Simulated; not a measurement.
# Bands of RuS₂ along high-symmetry lines, by shell

A single layer of RuS₂ with a hexagonal cell, 2.6 Å from its lowest to its highest nuclei, a = 3.464 Å in the plane. A PBE calculation by the program (a plane-wave cutoff of 420 eV and 12 × 12 × 1 k-points). The size of the dots shows how much of each state lies on each shell, as shares of the weight projected on atoms.

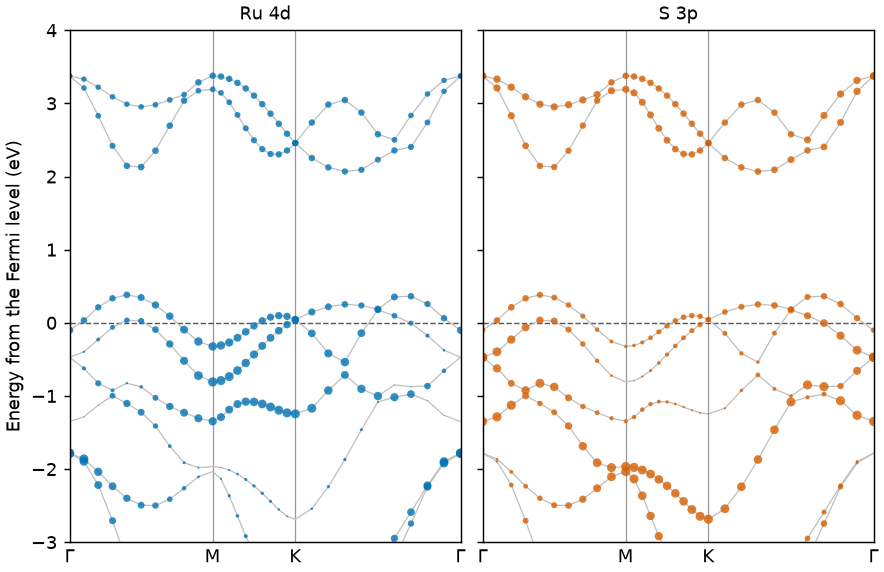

Within 0.3 eV of the Fermi level the states on these lines have 57 % of their weight on Ru 4d and 43 % on S 3p. The run leaves out spin–orbit coupling, which splits some of these bands by up to a few tenths of an eV.

Cost of the run (SCF and bands, PBE, RuS2, 3 atoms, k-mesh 12×12×1, cutoff 420 eV): 10 s of wall time on 4 threads of Arm Neoverse V1, shared host.
